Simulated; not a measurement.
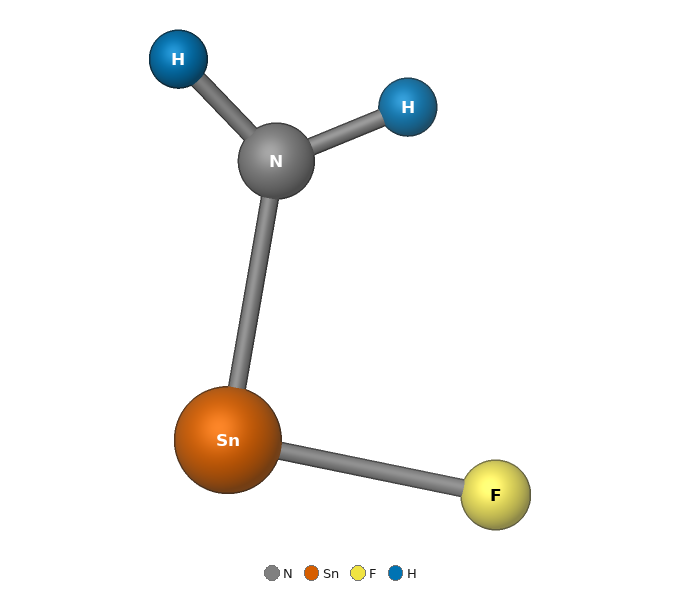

All atoms lie in one plane, which faces the viewer. The geometry was computed by an optimisation with PBE0-D4/def2-TZVP. No frequency run is at hand to confirm it as a minimum.

List the symmetry elements and name the point group.

Answer. It has 1 mirror plane, so the point group is Cs. The group has 2 operations. The geometry is achiral, and symmetry allows a dipole moment.

Cost: the PBE0-D4/def2-TZVP relaxation behind this (5 atoms in its input) took 26 s on 2 threads (processor not recorded). The program was a development build.
